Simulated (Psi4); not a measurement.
**GeHF3 (charge +1): single-point calculation**

The run: single-point calculation of GeHF3, charge +1, multiplicity 2. Method and program: B3LYP/def2-TZVP, UKS (Psi4 1.11).

The geometry is that of the parent species in another charge or spin state. The geometry comes from this level: PBE0-D4/def2-TZVP.

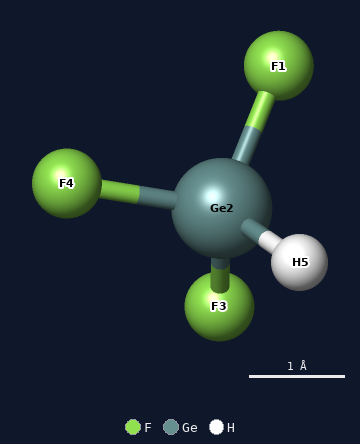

**Figure 1.** The structure (ball-and-stick view, seen at a tilt; atoms are numbered from 1 in the order of the input). Sticks mark near contacts. Bond lengths as drawn: F–Ge 1.71 Å and Ge–H 1.52 Å.

Input file (f3geh.inp):
```
memory 1600 mb

molecule {
  1 2
  F     -0.249800    -0.734100     1.483000
  Ge     0.095600    -0.008700    -0.023300
  F     -0.673100     1.515700    -0.011300
  F     -0.708100    -0.944000    -1.204000
  H      1.585200     0.097300    -0.285700
  symmetry c1
}

set globals {
  reference uks
  puream true
  scf_type pk
  dft_radial_points 35
  dft_spherical_points 110
  maxiter 100
}

energy_value, wavefunction = energy("b3lyp/def2-TZVP", return_wfn=True)
print_variables()
```

Launched with:
```bash
psi4 -i f3geh.inp -o f3geh.out -n 1
```

Log:
```
Psi4 1.11 release

   => Loading Basis Set <=

    Name: DEF2-TZVP
    Role: ORBITAL
    Keyword: BASIS

         ---------------------------------------------------------
                                   SCF
                              UKS Reference
                        1 Threads,   1525 MiB Core
         ---------------------------------------------------------

  ==> Geometry <==

    Molecular point group: c1
    Full point group: C1

    Geometry (in Angstrom), charge = 1, multiplicity = 2:

       Center              X                  Y                   Z               Mass
    ------------   -----------------  -----------------  -----------------  -----------------
         F           -0.080597346921    -0.706581218711     1.459686815711    18.998403162730
         GE           0.264802653079     0.018818781289    -0.046613184289    73.921177761000
         F           -0.503897346921     1.543218781289    -0.034613184289    18.998403162730
         F           -0.538897346921    -0.916481218711    -1.227313184289    18.998403162730
         H            1.754402653079     0.124818781289    -0.309013184289     1.007825032230

  Running in c1 symmetry.

  Rotational constants: A =      0.19187  B =      0.19186  C =      0.11872 [cm^-1]
  Rotational constants: A =   5752.20728  B =   5751.95552  C =   3559.20923 [MHz]
  Nuclear repulsion =  331.339371609380521

  Charge       = 1
  Multiplicity = 2
  Electrons    = 59
  Nalpha       = 30
  Nbeta        = 29

  ==> Algorithm <==

  SCF Algorithm Type is PK.
  DIIS enabled.
  MOM disabled.
  Fractional occupation disabled.
  Guess Type is SAD.
  Energy threshold   = 1.00e-06
  Density threshold  = 1.00e-06
  Integral threshold = 1.00e-12

  ==> Primary Basis <==

  Basis Set: DEF2-TZVP
    Blend: DEF2-TZVP
    Number of shells: 53
    Number of basis functions: 147
    Number of Cartesian functions: 169
    Spherical Harmonics?: true
    Max angular momentum: 3

  ==> DFT Potential <==

   => LibXC <=

    Version 7.1.2

   => Composite Functional: B3LYP <=

    B3LYP Hyb-GGA Exchange-Correlation Functional

    Deriv               =              1
    GGA                 =           TRUE
    Meta                =          FALSE

    Exchange Hybrid     =           TRUE
    MP2 Hybrid          =          FALSE

   => Exchange Functionals <=

    0.0800   Slater exchange
    0.7200         Becke 88

   => Exact (HF) Exchange <=

    0.2000               HF

   => Correlation Functionals <=

    0.1900   Vosko, Wilk & Nusair (VWN5_RPA)
    0.8100   Lee, Yang & Parr

   => LibXC Density Thresholds  <==

    XC_HYB_GGA_XC_B3LYP:  1.00E-15

   => Molecular Quadrature <=

    Radial Scheme          =       TREUTLER
    Pruning Scheme         =           NONE
    Nuclear Scheme         =       TREUTLER

    Blocking Scheme        =         OCTREE
    BS radius alpha        =              1
    Pruning alpha          =              1
    Radial Points          =             35
    Spherical Points       =            110
    Total Points           =          18766
    Total Blocks           =            188
    Max Points             =            256
    Max Functions          =            143
    Weights Tolerance      =       1.00E-15

  ==> Integral Setup <==

  Using in-core PK algorithm.
   Calculation information:
      Number of atoms:                   5
      Number of AO shells:              53
      Number of primitives:            104
      Number of atomic orbitals:       169
      Number of basis functions:       147

      Integral cutoff                 1.00e-12
      Number of threads:                 1

  Performing in-core PK
  Using 118341762 doubles for integral storage.
  We computed 843815 shell quartets total.
  Whereas there are 1024596 unique shell quartets.

  ==> DiskJK: Disk-Based J/K Matrices <==

    J tasked:                  Yes
    K tasked:                  Yes
    wK tasked:                  No
    Memory [MiB]:             1083
    Schwarz Cutoff:          1E-12

  Cached 100.0% of DFT collocation blocks in 0.060 [GiB].

  Minimum eigenvalue in the overlap matrix is 7.3804614699E-03.
  Reciprocal condition number of the overlap matrix is 1.6350247473E-03.
    Using symmetric orthogonalization.

  ==> Pre-Iterations <==

  SCF Guess: Superposition of Atomic Densities via on-the-fly atomic UHF (no occupation information).

   -------------------------
    Irrep   Nso     Nmo
   -------------------------
     A        147     147
   -------------------------
    Total     147     147
   -------------------------

  ==> Iterations <==

                        Total Energy        Delta E     RMS |[F,P]|

   @UKS iter SAD: -2373.99709130278961   -2.37400e+03   0.00000e+00
   @UKS iter   1: -2375.68290468174564   -1.68581e+00   1.99106e-02 DIIS/ADIIS
   @UKS iter   2: -2373.15836257935098    2.52454e+00   3.66459e-02 DIIS/ADIIS
   @UKS iter   3: -2376.90757338449748   -3.74921e+00   2.41773e-03 DIIS/ADIIS
   @UKS iter   4: -2376.89258449441741    1.49889e-02   2.30204e-03 DIIS/ADIIS
   @UKS iter   5: -2376.92951658601896   -3.69321e-02   1.28658e-04 DIIS/ADIIS
   @UKS iter   6: -2376.92967366134235   -1.57075e-04   9.01711e-05 DIIS
   @UKS iter   7: -2376.92969076644249   -1.71051e-05   8.96754e-05 DIIS
   @UKS iter   8: -2376.92975761367552   -6.68472e-05   1.23563e-05 DIIS
   @UKS iter   9: -2376.92976313426288   -5.52059e-06   5.02345e-06 DIIS
   @UKS iter  10: -2376.92976350275194   -3.68489e-07   2.58686e-06 DIIS
   @UKS iter  11: -2376.92976352283131   -2.00794e-08   2.30639e-06 DIIS
   @UKS iter  12: -2376.92976356809368   -4.52624e-08   3.53933e-07 DIIS
  Energy and wave function converged.

  ==> Post-Iterations <==

   Electrons on quadrature grid:
      Nalpha   =   30.0001137587 ; deviation = 1.138e-04
      Nbeta    =   29.0001284988 ; deviation = 1.285e-04
      Ntotal   =   59.0002422574 ; deviation = 2.423e-04

   @Spin Contamination Metric:   1.055424682E-02
   @S^2 Expected:                7.500000000E-01
   @S^2 Observed:                7.605542468E-01
   @S   Expected:                5.000000000E-01
   @S   Observed:                5.000000000E-01

    Orbital Energies [Eh]
    ---------------------

    Alpha Occupied:

       1A   -399.139239     2A    -50.165749     3A    -44.687808
       4A    -44.686659     5A    -44.686657     6A    -24.991039
       7A    -24.990929     8A    -24.990516     9A     -6.609487
      10A     -4.783007    11A     -4.780501    12A     -4.780497
      13A     -1.621279    14A     -1.621257    15A     -1.610968
      16A     -1.601951    17A     -1.601927    18A     -1.492616
      19A     -1.455768    20A     -1.455620    21A     -0.906240
      22A     -0.787614    23A     -0.782932    24A     -0.782828
      25A     -0.731015    26A     -0.730988    27A     -0.721182
      28A     -0.712319    29A     -0.712220    30A     -0.702255

    Alpha Virtual:

      31A     -0.308578    32A     -0.249933    33A     -0.249913
      34A     -0.161328    35A     -0.076170    36A      0.009867
      37A      0.014580    38A      0.014723    39A      0.018992
      40A      0.019063    41A      0.116560    42A      0.116615
      43A      0.126445    44A      0.181178    45A      0.320610
      46A      0.335073    47A      0.335246    48A      0.384356
      49A      0.384813    50A      0.409056    51A      0.470991
      52A      0.471048    53A      0.511782    54A      0.590350
      55A      0.590359    56A      0.634811    57A      0.712318
      58A      0.712390    59A      0.734645    60A      0.734994
      61A      0.752934    62A      0.753545    63A      0.762573
      64A      0.800452    65A      0.900956    66A      0.981165
      67A      0.981564    68A      1.106798    69A      1.469525
      70A      1.469706    71A      1.659589    72A      1.697020
      73A      1.699021    74A      1.757827    75A      1.762059
      76A      1.762872    77A      1.829453    78A      1.984425
      79A      1.984800    80A      1.999382    81A      2.101225
      82A      2.137213    83A      2.138136    84A      2.177517
      85A      2.246774    86A      2.247726    87A      2.362242
      88A      2.369744    89A      2.370206    90A      2.500136
      91A      2.500419    92A      2.523327    93A      2.982079
      94A      2.983429    95A      2.983850    96A      3.025321
      97A      3.054209    98A      3.054670    99A      3.152517
     100A      3.250412   101A      3.250477   102A      3.650848
     103A      3.730392   104A      3.731421   105A      4.072657
     106A      4.648208   107A      4.648521   108A      5.488186
     109A      6.529160   110A      6.532132   111A      6.542132
     112A      6.556194   113A      6.559552   114A      6.563311
     115A      6.564672   116A      6.565779   117A      6.569549
     118A      6.570373   119A      6.572658   120A      6.587051
     121A      6.604179   122A      6.607519   123A      6.609382
     124A      6.619924   125A      6.628674   126A      6.637006
     127A      6.664354   128A      6.670960   129A      6.679141
     130A      7.933123   131A      7.935640   132A      7.937440
     133A      7.973646   134A      7.974623   135A      8.022572
     136A      8.210250   137A      8.213981   138A      8.217394
     139A      8.260489   140A      8.299139   141A      8.301193
     142A      8.500692   143A      8.596911   144A      8.597573
     145A     56.474061   146A     56.595491   147A     56.595907

    Beta Occupied:

       1A   -399.139306     2A    -50.165234     3A    -44.686883
       4A    -44.686420     5A    -44.686416     6A    -24.983698
       7A    -24.983588     8A    -24.983204     9A     -6.608874
      10A     -4.780809    11A     -4.780489    12A     -4.780486
      13A     -1.619415    14A     -1.619398    15A     -1.606369
      16A     -1.601930    17A     -1.601906    18A     -1.474871
      19A     -1.438324    20A     -1.438226    21A     -0.881443
      22A     -0.764093    23A     -0.763865    24A     -0.755824
      25A     -0.710108    26A     -0.709889    27A     -0.694965
      28A     -0.687342    29A     -0.687176

    Beta Virtual:

      30A     -0.612202    31A     -0.285841    32A     -0.243392
      33A     -0.243362    34A     -0.150768    35A     -0.064179
      36A      0.016462    37A      0.018518    38A      0.018589
      39A      0.020175    40A      0.020331    41A      0.117283
      42A      0.117320    43A      0.129836    44A      0.195974
      45A      0.322169    46A      0.338433    47A      0.338621
      48A      0.394319    49A      0.394729    50A      0.410857
      51A      0.472560    52A      0.472629    53A      0.520209
      54A      0.591803    55A      0.591813    56A      0.652584
      57A      0.716965    58A      0.716972    59A      0.746221
      60A      0.746611    61A      0.756392    62A      0.756919
      63A      0.766901    64A      0.798768    65A      0.903750
      66A      0.985066    67A      0.985454    68A      1.110763
      69A      1.509194    70A      1.509401    71A      1.666055
      72A      1.710721    73A      1.712621    74A      1.775713
      75A      1.776747    76A      1.794173    77A      1.846689
      78A      1.990109    79A      1.990484    80A      2.029082
      81A      2.128981    82A      2.145304    83A      2.146174
      84A      2.183243    85A      2.250436    86A      2.251387
      87A      2.373705    88A      2.374186    89A      2.390540
      90A      2.504461    91A      2.504779    92A      2.541248
      93A      2.986678    94A      3.004080    95A      3.004703
      96A      3.033016    97A      3.059754    98A      3.060117
      99A      3.173689   100A      3.257370   101A      3.257437
     102A      3.661229   103A      3.739031   104A      3.740045
     105A      4.082046   106A      4.651654   107A      4.651980
     108A      5.490500   109A      6.539597   110A      6.544584
     111A      6.555038   112A      6.574103   113A      6.575936
     114A      6.578131   115A      6.578906   116A      6.579483
     117A      6.581107   118A      6.582820   119A      6.584494
     120A      6.596526   121A      6.614025   122A      6.616998
     123A      6.626318   124A      6.631538   125A      6.640503
     126A      6.648320   127A      6.674686   128A      6.682000
     129A      6.687703   130A      7.946781   131A      7.956040
     132A      7.957967   133A      7.996757   134A      7.997710
     135A      8.040847   136A      8.232460   137A      8.233283
     138A      8.237427   139A      8.285776   140A      8.309203
     141A      8.311048   142A      8.518500   143A      8.611507
     144A      8.612155   145A     56.481434   146A     56.602889
     147A     56.603288

    Final Occupation by Irrep:
              A
    DOCC [    29 ]
    SOCC [     1 ]
    NA   [    30 ]
    NB   [    29 ]

  @UKS Final Energy: -2376.92976356809368

   => Energetics <=

    Nuclear Repulsion Energy =            331.3393716093805210
    One-Electron Energy =               -3955.9581178336943594
    Two-Electron Energy =                1336.7524647062698477
    DFT Exchange-Correlation Energy =     -89.0634820500498989
    Empirical Dispersion Energy =           0.0000000000000000
    VV10 Nonlocal Energy =                  0.0000000000000000
    Total Energy =                      -2376.9297635680941312

  UHF NO Occupations:
  HONO-2 :   28  A 1.9990635
  HONO-1 :   29  A 1.9967218
  HONO-0 :   30  A 1.0000000
  LUNO+0 :   31  A 0.0032782
  LUNO+1 :   32  A 0.0009365
  LUNO+2 :   33  A 0.0009352
  LUNO+3 :   34  A 0.0000238

Computation Completed

Properties will be evaluated at   0.000000,   0.000000,   0.000000 [a0]

Properties computed using the SCF density matrix

 Multipole Moments:

 ------------------------------------------------------------------------------------
     Multipole            Electronic (a.u.)      Nuclear  (a.u.)        Total (a.u.)
 ------------------------------------------------------------------------------------

 L = 1.  Multiply by 2.5417464519 to convert [e a0] to [Debye]
 Dipole X            :          1.2438118            0.2221547            1.4659665
 Dipole Y            :          0.0892546            0.0159245            0.1051791
 Dipole Z            :         -0.2206460           -0.0392894           -0.2599354
 Magnitude           :                                                    1.4925437

 ------------------------------------------------------------------------------------

	total time  =          9 seconds =       0.15 minutes

  Variable Map:
  ----------------------------------------------------------------------------
  "CURRENT ENERGY"              =>   -2376.929763568094
  "CURRENT REFERENCE ENERGY"    =>   -2376.929763568094
  "DD SOLVATION ENERGY"         =>       0.000000000000
  "DFT FUNCTIONAL TOTAL ENERGY" =>   -2376.929763568094
  "DFT TOTAL ENERGY"            =>   -2376.929763568094
  "DFT VV10 ENERGY"             =>       0.000000000000
  "DFT XC ENERGY"               =>     -89.063482050050
  "GRID ELECTRONS ALPHA"        =>      30.000113758655
  "GRID ELECTRONS BETA"         =>      29.000128498787
  "GRID ELECTRONS TOTAL"        =>      59.000242257442
  "NUCLEAR REPULSION ENERGY"    =>     331.339371609381
  "ONE-ELECTRON ENERGY"         =>   -3955.958117833694
  "PCM POLARIZATION ENERGY"     =>       0.000000000000
  "PE ENERGY"                   =>       0.000000000000
  "SCF ITERATION ENERGY"        =>   -2376.929763568094
  "SCF ITERATIONS"              =>      12.000000000000
  "SCF TOTAL ENERGY"            =>   -2376.929763568094
  "TWO-ELECTRON ENERGY"         =>    1336.752464706270
  "XC GRID RADIAL POINTS"       =>      35.000000000000
  "XC GRID SPHERICAL POINTS"    =>     110.000000000000
  "XC GRID TOTAL POINTS"        =>   18766.000000000000

  Array Variable Map:
  ----------------------------------------------------------------------------
  "CURRENT DIPOLE"              =>       1.465966458644 ... -0.259935437305 1 by 3
  "SCF DIPOLE"                  =>       1.465966458644 ... -0.259935437305 1 by 3
  "SCF TOTAL ENERGIES"          =>   -2373.997091302790 ... -2376.929763568094 1 by 13

    Psi4 run time: 0:00:08.80
```

Summary:

```tsv
quantity	value
outcome	converged
total energy	−2376.929764 hartree
basis functions	147
⟨S²⟩	0.761
hardware	1 thread of AMD EPYC (Zen 5), 16 GiB of memory available, shared host
wall time	9.9 s
peak memory	1.2 GiB
```
